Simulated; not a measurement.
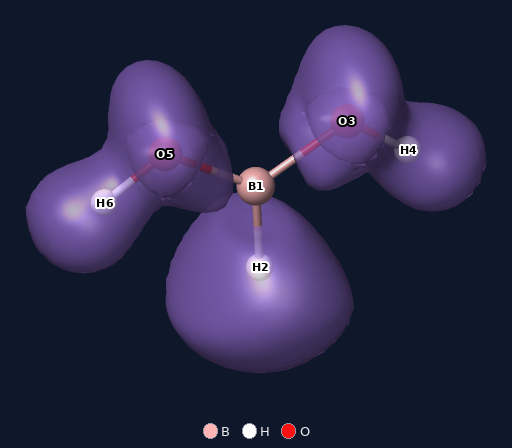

BH$_{3}$O$_{2}$. Isosurface of the ELF at 0.75 (purple), seen at a tilt. Only the valence region is drawn (cores and ρ < 0.01 e/Å³ removed).

Not at a stationary point (largest force 1.2 eV/Å).

The calculation used an electronic-structure code, RKS PBE0/def2-SVP.

```xyz
6

B     0.1893   -0.2985    0.1010
H     0.1034   -0.3175    1.2955
O     1.4349   -0.3209   -0.4811
H     2.1335   -0.3572    0.1759
O    -0.8807   -0.2564   -0.7229
H    -1.7149   -0.2482   -0.2480
```

**Where are the electrons localised?**

At this value the surface marks out one region around a hydrogen nucleus and two joined regions spread over several atoms (H, O), in which their bonds and any lone pairs are merged.

Values along some short contacts:
B–O (1.35 Å): the ELF peaks at about 0.90 between the atoms (a short, strongly polar bond). O–H (0.96 Å): the ELF climbs to about 1 towards the hydrogen, as it does in any bond to H (a covalent bond by its length).

The PBE0/def2-SVP relaxation behind this (6 atoms in its input) took 9.6 s of wall time on one thread of Arm Neoverse V2, with a peak memory of 0.11 GiB. The host was shared, so the time is rough. The program was a development build.
